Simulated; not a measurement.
# Al6Ni5Pt: a closer look at a trial structure

Aim: for this structure of Al6Ni5Pt, see whether it has a gap, which orbitals make up the states near it and how charge is shared, tighten the relaxation and test it by its phonons.

Computed with an electronic-structure code (DFT PBE, scalar-relativistic, plane waves, PAW, unless a step's input says otherwise).

### Step 1. The starting structure

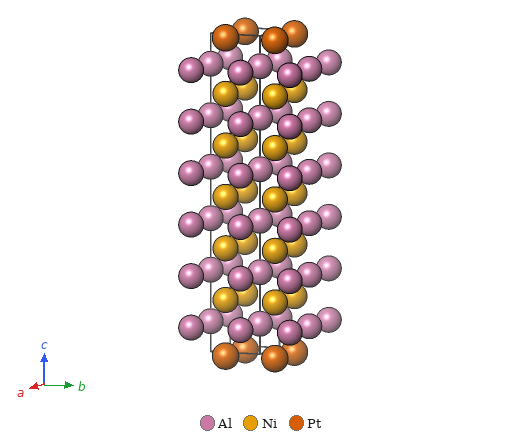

Start, viewed slightly off an axis; aluminium pink, nickel amber, platinum orange. 2×2×1 cells are drawn. Atoms on the faces are drawn again on the opposite ones.

Coordinates:

```xyz
12
Lattice="2.9202 0.0000 0.0000 0.0000 2.9202 0.0000 0.0000 0.0000 17.6712" Properties=species:S:1:pos:R:3 pbc="T T T"
Al    0.0000    0.0000   13.1240
Al    0.0000    0.0000   15.9823
Al    0.0000    0.0000    1.6889
Al    0.0000    0.0000    4.5472
Al    0.0000    0.0000    7.4081
Al    0.0000    0.0000   10.2631
Ni    1.4601    1.4601   14.5564
Ni    1.4601    1.4601    3.1148
Ni    1.4601    1.4601    5.9833
Ni    1.4601    1.4601    8.8356
Ni    1.4601    1.4601   11.6879
Pt    1.4601    1.4601    0.0000
```

It is the end of an earlier relaxation with the same method, from a generated guess; it is a trial structure. At a tolerance of 0.05 Å it has space group P4/mmm (No. 123); it has 12.56 Å³/atom, an uncorrected energy of -0.69 eV/atom over the elements.

### Step 2. Static run: bands, density of states and charges

Contents of input.yaml:

```yaml
crystal:
  lattice:
    - [2.9201516543, 0.0, 0.0]
    - [0.0, 2.9201516543, 0.0]
    - [0.0, 0.0, 17.6712071574]
  atoms:
    - { symbol: Al, position: [0.0, 0.0, 0.7426762813] }
    - { symbol: Al, position: [0.0, 0.0, 0.9044277536] }
    - { symbol: Al, position: [0.0, 0.0, 0.0955722464] }
    - { symbol: Al, position: [0.0, 0.0, 0.2573237187] }
    - { symbol: Al, position: [0.0, 0.0, 0.4192175227] }
    - { symbol: Al, position: [0.0, 0.0, 0.5807824773] }
    - { symbol: Ni, position: [0.5, 0.5, 0.8237363856] }
    - { symbol: Ni, position: [0.5, 0.5, 0.1762636144] }
    - { symbol: Ni, position: [0.5, 0.5, 0.3385930603] }
    - { symbol: Ni, position: [0.5, 0.5, 0.5] }
    - { symbol: Ni, position: [0.5, 0.5, 0.6614069397] }
    - { symbol: Pt, position: [0.5, 0.5, 0.0] }
basis:
  ecutwfc: 420
kpoints:
  mp_grid: { grid: [12, 12, 4] }
  band_path:
    path:
      - [[0.0, 0.0, 0.0], [0.0, 0.5, 0.0], [0.5, 0.5, 0.0], [0.0, 0.0, 0.0], [0.0, 0.0, 0.5], [0.0, 0.5, 0.5], [0.5, 0.5, 0.5], [0.0, 0.0, 0.5]]
      - [[0.0, 0.5, 0.0], [0.0, 0.5, 0.5]]
      - [[0.5, 0.5, 0.0], [0.5, 0.5, 0.5]]
    npoints: 10
hamiltonian:
  xc: pbe
scf:
  occupations: { method: gaussian, width: 0.1 }
  n_extra_bands: 30
output:
  forces: true
  stress: true
  eigenvalues: true
  populations: true
  dos: { projected: true, de: 0.02, nscf_kmesh: { grid: [15, 15, 5] } }
  bader: false
  write_density: true
  write_potential: true
  elf: true
  volumetric_format: npy
```

Started as:

```console
> dft run input.yaml --threads 4 --pin off --max-ram 8192MiB --backend cpu --events-out ev --progress --plain --runs-dir out
```

What it wrote:

```text
Warning: RAYON_NUM_THREADS=4 ignored (pool sized by the plan → 4); use --threads N
scf.n_extra_bands = 30 over 63 filled bands (N_el = 126.0): the run solves 93 bands
Engine: dft, x86_64-unknown-linux-gnu
Pseudopotentials: kind: paw
Pseudopotential: Al, paw, valence charge 3, recommended cutoff 420 eV (normal), Al.paw
Pseudopotential: Ni, paw, valence charge 18, recommended cutoff 420 eV (normal), Ni.paw
Pseudopotential: Pt, paw, valence charge 18, recommended cutoff 420 eV (normal), Pt.paw
Functional definition: PBE
  parameter kappa = 0.804
  parameter beta = 0.06672455060314922
  exchange = pbe_x(kappa = kappa, mu = beta*pi^2/3)
  correlation = pbe_c(beta = beta)
Crystal: 12 atoms, lattice volume = 150.687 Å³
Basis set: ecut = 420 eV, 2887 PW (Γ), exchange–correlation on 40×40×240 points (8 copies of the dense FFT grid, shifted against one another)
Bands: 93, of which v1, the nominal top of the filled ones, is band 63 counted from 1 (62 counted from 0)
Symmetry: 16 space group operations
Space group: P4/mmm (ITA 123), of the structure as read, at distance tolerance 5.3e-5 Å
k-points: 84 of 576
Non-local potential: Al, projectors of the file, l = 0: 2, l = 1: 2, l = 2: 1
Non-local potential: Ni, projectors of the file, l = 0: 3, l = 1: 2, l = 2: 3, l = 3: 1
Non-local potential: Pt, projectors of the file, l = 0: 3, l = 1: 2, l = 2: 2, l = 3: 1
PAW form: soft (Blöchl's): semilocal exchange-correlation on the pseudo side does not see the compensation charge
PAW one-centre angular grid: Al, 110 points (default); XC on 64 Gauss nodes
PAW one-centre angular grid: Ni, 590 points (default); XC on 64 Gauss nodes
PAW one-centre angular grid: Pt, 590 points (default); XC on 64 Gauss nodes
Initial density: superposition of atomic densities (neutral atoms: chi_scale 0, normalization atom), corrected by the library's trained network
Initial wavefunctions: pseudopotential atomic-orbital guess
Functional: x = pbe(κ = 0.804, μ = 0.2195149727645171), c = pbe(β = 0.06672455060314922)
SCF iter   1: F=—  HF=-44954.984836 eV  |F-HF|=—  |Δ(HF+E_count)|=         —  Δρ=6.73e-3  dr2=8.17e-1  ethr=1.77e-3  ⟨swp⟩=5.0  Hψ=30327  notcnv=0  defer=1089
preconditioner: auto → Kerker (q_TF=auto, 2.648 Å⁻¹)  [metal: Δε(μ)=0.008 eV  Ē_g=10.139 eV  σ=0.100 eV  W_gap=0.04  n_scr=50 (ndim 8)  ℏωp=26.7 eV  f_vac=0.000  D(μ)=6.09/eV (n_scr^D=50)]
SCF iter   2: F=—  HF=-44954.976508 eV  |F-HF|=—  |Δ(HF+E_count)|=   8.33e-3  Δρ=3.01e-3  dr2=3.54e-1  ethr=6.48e-4  ⟨swp⟩=1.0  Hψ=8989  notcnv=0  defer=1164
SCF iter   3: F=—  HF=-44954.970232 eV  |F-HF|=—  |Δ(HF+E_count)|=   6.28e-3  Δρ=1.89e-3  dr2=4.99e-2  ethr=2.81e-4  ⟨swp⟩=1.0  Hψ=5910  notcnv=0  defer=1164
SCF iter   4: F=—  HF=-44954.968929 eV  |F-HF|=—  |Δ(HF+E_count)|=   1.30e-3  Δρ=4.45e-4  dr2=2.71e-3  ethr=3.96e-5  ⟨swp⟩=1.0  Hψ=5910  notcnv=0  defer=1164
SCF iter   5: F=—  HF=-44954.968757 eV  |F-HF|=—  |Δ(HF+E_count)|=   1.71e-4  Δρ=2.06e-4  dr2=1.92e-4  ethr=2.15e-6  ⟨swp⟩=1.2  Hψ=6016  notcnv=0  defer=1164
SCF iter   6: F=—  HF=-44954.968739 eV  |F-HF|=—  |Δ(HF+E_count)|=   1.84e-5  Δρ=8.81e-5  dr2=1.40e-5  ethr=1.52e-7  ⟨swp⟩=1.9  Hψ=8703  notcnv=0  defer=1164
SCF iter   7: F=—  HF=-44954.968807 eV  |F-HF|=—  |Δ(HF+E_count)|=   6.76e-5  Δρ=6.51e-5  dr2=8.91e-6  ethr=1.11e-8  ⟨swp⟩=2.1  Hψ=10881  notcnv=0  defer=1181
SCF iter   8: F=—  HF=-44954.968806 eV  |F-HF|=—  |Δ(HF+E_count)|=   6.49e-7  Δρ=5.46e-6  dr2=3.30e-7  ethr=7.07e-9  ⟨swp⟩=1.5  Hψ=6277  notcnv=0  defer=1181
SCF iter   9: F=-44954.968806 eV  HF=-44954.968806 eV  |F-HF|=4.96e-8  |Δ(HF+E_count)|=   2.89e-8  Δρ=3.50e-6  dr2=4.84e-8  ethr=7.94e-11  ⟨swp⟩=16.2  Hψ=62620  notcnv=0
SCF 1 converged in 9 iterations: F = -44954.968806 eV  dr2 = 4.84e-8
NSCF: frozen V_eff on 93 k-points
NSCF: frozen V_eff on 108 k-points
SCF converged after 9 iterations
Free energy (F): -44954.968806 eV
Harris-Foulkes:  -44954.968806 eV  (|F-HF|=4.96e-8)
Internal energy: -44954.941106 eV  (E = F + TS)
E sigma→0 (E₀):  -44954.954956 eV
Entropy (-TS):   -0.027700 eV (-2.308 meV/atom)
Fermi energy:    14.402641 eV
--- Per-component energies (eV) ---
  E_band       = -1908.686895
  E_kinetic    = 2217.159976
  E_local      = -24781.759250  (includes V_loc(G=0)·N_el)
  E_nonlocal   = 3447.770978
  E_hartree    = 10606.688751
  E_xc         = -933.686766
  E_vxc        = -1036.037543  (∫ρ·V_xc dr)
  E_paw        = -20423.923139  (= ΣΔE_a)
  E_vpaw       = -2969.196614  (= ΣTr[D̂ρ^β])
  E_aug_tail   = 0.002653  (compensation charges beyond the density's cutoff)
  E_ewald      = -15087.194311
  E_smearing   = -0.027700  (= −TS)
  E_closure    = -0.000000  (closes the sum)
  Σ components = -44954.968806   (vs F -44954.968806, Δ=0.00e0)
--- Forces (eV/Å), atoms counted from 1 ---
  atom   1  Al     0.00000000     0.00000000     0.00060610
  atom   2  Al     0.00000000     0.00000000    -0.00338427
  atom   3  Al     0.00000000     0.00000000     0.00338427
  atom   4  Al     0.00000000     0.00000000    -0.00060610
  atom   5  Al     0.00000000     0.00000000    -0.00105312
  atom   6  Al     0.00000000     0.00000000     0.00105312
  atom   7  Ni     0.00000000     0.00000000     0.00398270
  atom   8  Ni     0.00000000     0.00000000    -0.00398270
  atom   9  Ni    -0.00000000     0.00000000     0.00159727
  atom  10  Ni     0.00000000    -0.00000000     0.00000000
  atom  11  Ni    -0.00000000     0.00000000    -0.00159727
  atom  12  Pt     0.00000000     0.00000000     0.00000000
  max |Σ_I F_I| component: 8.67e-19 eV/Å
--- Stress (GPa, compression-positive) ---
       -0.009932       0.000000       0.000000
        0.000000      -0.009932       0.000000
        0.000000       0.000000       0.025381
  P = ⅓ Tr σ = 0.0018 GPa (0.018 kbar)
--- Band table (eV; the first three rows and the last of 84) ---
  k-point 0: bands = ["-88.8934", "-88.8934", "-88.8876", "-88.8711", "-88.8710", "-84.5836", "-49.3100", "-49.3075", "-49.3075", "-49.3075", "-49.3075", "-49.2902", "-49.2892", "-49.2866", "-49.2866", "-49.2767", "-49.2757", "-49.2757", "-49.2756", "-49.2756", "-49.2748", "-38.8511", "-38.7657", "-38.7657", "3.1219", "3.6706", "3.8335", "5.1238", "5.2344", "7.2244", "7.4288", "8.6560", "8.9625", "9.9563", "10.5437", "11.1207", "11.1207", "11.1531", "11.2270", "11.2648", "11.3400", "11.4604", "11.5885", "11.6991", "12.2154", "12.2154", "12.3014", "12.3255", "12.3255", "12.5385", "12.5385", "12.6908", "12.6908", "12.8589", "12.8664", "12.8665", "12.8665", "12.8891", "12.9258", "12.9494", "13.5261", "14.0941", "14.1778", "16.1726", "16.8632", "19.5049", "19.5722", "19.5722", "20.1957", "20.1957", "20.3048", "20.3048", "21.5286", "21.9426", "21.9426", "22.0705", "22.0705", "22.3426", "22.3921", "22.4551", "22.4869", "22.5556", "22.8094", "24.1021", "24.1021", "24.1149", "25.0238", "25.0238", "25.1631", "26.0558", "26.4243", "26.9162", "27.6353"]
  k-point 1: bands = ["-88.8934", "-88.8934", "-88.8876", "-88.8711", "-88.8710", "-84.5836", "-49.3100", "-49.3075", "-49.3075", "-49.3075", "-49.3075", "-49.2902", "-49.2892", "-49.2866", "-49.2866", "-49.2767", "-49.2757", "-49.2757", "-49.2756", "-49.2756", "-49.2748", "-38.8511", "-38.7657", "-38.7657", "3.1351", "3.5505", "4.0281", "4.7409", "5.6655", "6.7511", "7.8684", "8.6560", "8.8854", "9.8315", "10.6712", "11.1173", "11.1207", "11.1207", "11.2345", "11.2634", "11.3438", "11.4559", "11.5915", "11.6981", "12.2094", "12.2094", "12.3014", "12.3424", "12.3424", "12.5142", "12.5142", "12.7100", "12.7100", "12.8584", "12.8606", "12.8606", "12.8672", "12.8887", "12.9260", "12.9493", "13.5254", "13.9447", "14.4747", "15.6839", "17.3806", "19.2356", "19.6141", "19.6141", "19.9628", "19.9628", "20.6048", "20.6048", "21.4911", "21.4911", "21.5286", "22.3444", "22.3865", "22.4621", "22.5519", "22.5644", "22.5644", "22.7144", "22.8100", "23.7380", "23.7380", "23.9747", "25.1544", "25.4250", "25.4250", "26.0750", "26.4650", "26.8955", "26.8955"]
  k-point 2: bands = ["-88.8934", "-88.8934", "-88.8876", "-88.8711", "-88.8710", "-84.5836", "-49.3100", "-49.3075", "-49.3075", "-49.3075", "-49.3075", "-49.2902", "-49.2892", "-49.2866", "-49.2866", "-49.2767", "-49.2757", "-49.2757", "-49.2756", "-49.2756", "-49.2748", "-38.8511", "-38.7657", "-38.7657", "3.1509", "3.4806", "4.2943", "4.4138", "6.1260", "6.2622", "8.1663", "8.6560", "8.7525", "9.7367", "10.7863", "11.0704", "11.1207", "11.1207", "11.2393", "11.2621", "11.3477", "11.4513", "11.5944", "11.6972", "12.2043", "12.2043", "12.3014", "12.3616", "12.3616", "12.4893", "12.4893", "12.7276", "12.7276", "12.8537", "12.8537", "12.8580", "12.8679", "12.8882", "12.9262", "12.9492", "13.5246", "13.8872", "14.8305", "15.1997", "17.8403", "18.8791", "19.7064", "19.7064", "19.7912", "19.7912", "20.9511", "20.9511", "21.0908", "21.0908", "21.5286", "22.3466", "22.3811", "22.4689", "22.5478", "22.8106", "22.9922", "23.1091", "23.1091", "23.1917", "23.1917", "23.7735", "25.1469", "26.0878", "26.0878", "26.0915", "26.1590", "26.1590", "26.5146"]
  k-point 83: bands = ["-88.8912", "-88.8912", "-88.8853", "-88.8688", "-88.8688", "-84.5732", "-49.3249", "-49.3249", "-49.3249", "-49.3249", "-49.3067", "-49.3040", "-49.3040", "-49.2930", "-49.2930", "-49.2930", "-49.2930", "-49.2869", "-49.2859", "-49.2737", "-49.2718", "-38.8961", "-38.8961", "-38.8241", "7.2249", "8.5959", "8.5959", "9.1413", "9.3798", "9.6201", "10.0178", "10.1045", "10.2646", "10.4157", "10.4157", "10.5974", "10.5974", "10.7324", "10.7324", "11.1720", "11.1866", "11.1866", "11.3335", "11.3335", "11.8029", "12.0836", "12.3635", "12.3635", "12.7318", "12.7318", "13.0957", "13.2575", "13.3668", "13.3670", "13.3881", "13.4062", "13.4141", "13.5668", "13.9316", "13.9316", "14.1257", "14.1257", "15.6945", "15.7873", "15.8195", "15.8195", "15.8223", "15.8712", "15.8712", "16.1653", "16.1782", "16.2425", "16.6829", "16.7089", "16.7635", "17.0892", "17.2267", "18.0261", "18.8326", "19.4736", "19.4736", "19.7810", "19.7810", "20.2881", "21.1385", "21.5348", "22.3946", "22.4290", "22.4290", "22.5869", "23.0761", "23.0761", "24.4736"]
--- Löwdin populations: 12 sites ---
  site symbol       q [e]
     0     Al      3.2976
     1     Al      3.2227
     2     Al      3.2227
     3     Al      3.2976
     4     Al      3.3058
     5     Al      3.3058
     6     Ni     17.5192
     7     Ni     17.5192
     8     Ni     17.5174
     9     Ni     17.5144
    10     Ni     17.5174
    11     Pt     17.7058
  spilling = 0.008370 (of n_electrons = 126.000000)
```

Wall time 88 s (4 threads of Intel Xeon at 2.50GHz (Skylake/Cascade Lake), shared host); peak memory 1.4 GiB.

By site:

| atom | Löwdin electrons |
| --- | --- |
| Al1 | 3.30 |
| Al2 | 3.22 |
| Al3 | 3.22 |
| Al4 | 3.30 |
| Al5 | 3.31 |
| Al6 | 3.31 |
| Ni7 | 17.52 |
| Ni8 | 17.52 |
| Ni9 | 17.52 |
| Ni10 | 17.51 |
| Ni11 | 17.52 |
| Pt12 | 17.71 |

The Löwdin counts miss 1.05 of the 126 electrons, which the atomic orbitals do not span, so they are no charges.

bands.tsv at the labelled points (eV, zero at the Fermi level; the bands nearest the Fermi level):

```tsv
point	band 59	band 60	band 61	band 62	band 63	band 64	band 65	band 66
Γ	-1.48	-1.45	-0.88	-0.31	-0.23	1.77	2.46	5.10
X	-1.60	-1.45	-1.04	-0.81	-0.77	-0.70	-0.69	-0.37
M	-0.99	-0.84	0.45	0.45	0.60	0.60	1.30	1.34
Γ	-1.48	-1.45	-0.88	-0.31	-0.23	1.77	2.46	5.10
Z	-1.48	-1.45	-0.88	-0.52	0.43	0.80	3.44	4.48
R	-1.57	-1.46	-0.94	-0.91	-0.74	-0.70	-0.69	-0.37
A	-0.47	-0.47	-0.28	-0.28	1.29	1.39	1.42	1.42
Z	-1.48	-1.45	-0.88	-0.52	0.43	0.80	3.44	4.48
X	-1.60	-1.45	-1.04	-0.81	-0.77	-0.70	-0.69	-0.37
R	-1.57	-1.46	-0.94	-0.91	-0.74	-0.70	-0.69	-0.37
M	-0.99	-0.84	0.45	0.45	0.60	0.60	1.30	1.34
A	-0.47	-0.47	-0.28	-0.28	1.29	1.39	1.42	1.42
```

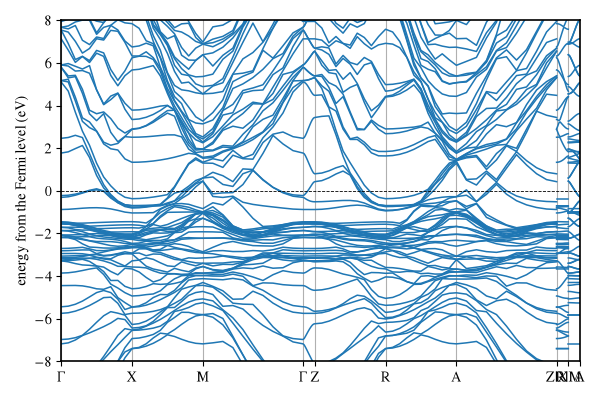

Bands along the path. Deeper bands lie below the window drawn.

Counts of states by energy window (eV from the Fermi level), total and by projection:

```csv
from,to,total,Al 3s,Al 3p,Ni 4s,Ni 3d,Pt 5d
-8,-7,3.06,0.95,1.11,0.26,0.12,0.49
-7,-6,3.38,1.01,1.14,0.19,0.32,0.62
-6,-5,5.55,0.87,1.59,0.23,0.88,1.84
-5,-4,5.97,0.49,1.82,0.29,1.67,1.59
-4,-3,12.35,0.36,2.82,0.19,6.36,2.41
-3,-2,19.98,0.06,1.74,0.26,16.20,1.33
-2,-1,16.73,0.05,0.89,0.13,15.03,0.28
-1,0,6.87,0.18,1.37,0.22,4.48,0.41
0,1,3.62,0.26,1.40,0.11,1.31,0.25
1,2,2.55,0.24,0.90,0.36,0.54,0.10
2,3,5.01,1.23,1.11,0.80,0.88,0.12
3,4,4.83,1.36,1.51,0.50,0.60,0.11
4,5,4.81,1.05,1.99,0.46,0.42,0.08
5,6,5.47,0.69,2.70,0.55,0.35,0.07
```

Below -8 eV lie 52 or so more states.

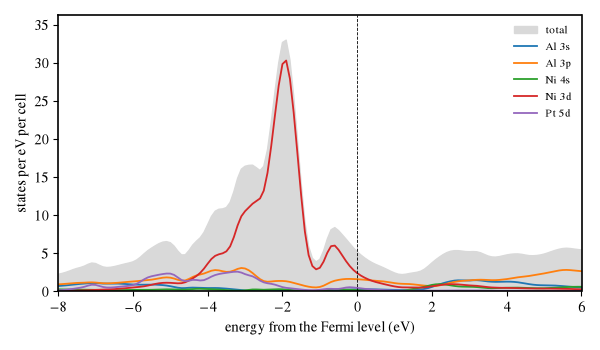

Total and projected density of states, smoothed over about 0.40 eV.

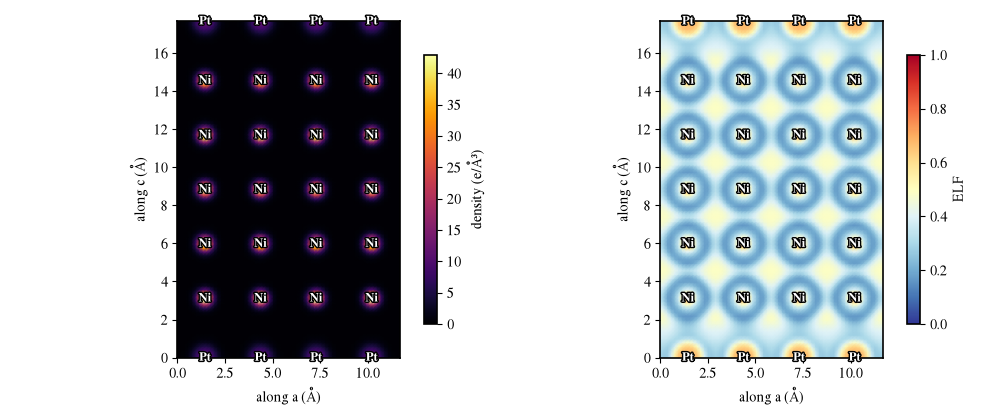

Density (left) and ELF (right) in a lattice plane of the grid's cell (edges 2.92 and 17.67 Å, at 0.500 of the third edge), which holds Ni and Pt. Only atoms in the plane are labelled; the density scale stops at 42.94 e/Å³. Both are smooth fields of the valence electrons: close to the nuclei they are not physical.

The highest ELF values outside the cores: 0.55 beside Al, off the lines to its neighbours, 1.0 Å from Al; 0.52 in the shell around Al, 1.0 Å from Al; 0.52 on the Al–Al line, 1.2 Å from Al.

### Step 3. Changed: ecutrho_ratio 4, preconditioner local_kerker, accuracy medium, ecutwfc left out

input.yaml: that of step 2 with these lines changed.

```diff
@@ -19,11 +19,5 @@
 basis:
-  ecutwfc: 420
+  ecutrho_ratio: 4
 kpoints:
   mp_grid: { grid: [12, 12, 4] }
-  band_path:
-    path:
-      - [[0.0, 0.0, 0.0], [0.0, 0.5, 0.0], [0.5, 0.5, 0.0], [0.0, 0.0, 0.0], [0.0, 0.0, 0.5], [0.0, 0.5, 0.5], [0.5, 0.5, 0.5], [0.0, 0.0, 0.5]]
-      - [[0.0, 0.5, 0.0], [0.0, 0.5, 0.5]]
-      - [[0.5, 0.5, 0.0], [0.5, 0.5, 0.5]]
-    npoints: 10
 hamiltonian:
@@ -32,13 +26,7 @@
   occupations: { method: gaussian, width: 0.1 }
-  n_extra_bands: 30
+  mixing: { preconditioner: local_kerker }
 output:
   forces: true
+  eigenvalues: true
   stress: true
-  eigenvalues: true
-  populations: true
-  dos: { projected: true, de: 0.02, nscf_kmesh: { grid: [15, 15, 5] } }
-  bader: false
-  write_density: true
-  write_potential: true
-  elf: true
-  volumetric_format: npy
+accuracy: medium
```

Started as:

```console
> dft run input.yaml --threads 4 --pin off --max-ram 8192MiB --backend cpu --events-out ev --progress --plain --runs-dir out
```

What it wrote, cut to the lines that bear on the results:

```text
Warning: RAYON_NUM_THREADS=4 ignored (pool sized by the plan → 4); use --threads N
[...]
[... 5 set-up lines as earlier in the session ...]
[...]
Crystal: 12 atoms, lattice volume = 150.687 Å³
[...]
  atom   5  Al    -0.00000000     0.00000000    -0.00098951
  atom   6  Al    -0.00000000     0.00000000     0.00098951
  atom   7  Ni     0.00000000     0.00000000     0.00400431
  atom   8  Ni     0.00000000     0.00000000    -0.00400431
[...]
--- Stress (GPa, compression-positive) ---
       -0.010042       0.000000       0.000000
        0.000000      -0.010042       0.000000
        0.000000       0.000000       0.025245
  P = ⅓ Tr σ = 0.0017 GPa (0.017 kbar)
--- Band table (eV; the first three rows and the last of 84) ---
[...]
```

Wall time 42 s (4 threads of Intel Xeon at 2.50GHz (Skylake/Cascade Lake), shared host); peak memory 1 GiB.

| run | ending | energy change | pressure (GPa) | gap (eV) | force (eV/Å) | cycles | time |
| --- | --- | --- | --- | --- | --- | --- | --- |
| step 2 | converged | 0 | 0.0 | 0.00 | 0.00 | 9 | 88 s |
| variant | converged | 0.0 meV/atom | 0.0 | 0.00 | 0.00 | 13 | 42 s |

The changed input (mixing and accuracy level) leaves the energy the same to the digits printed.

(Continued in part 2 of 3.)
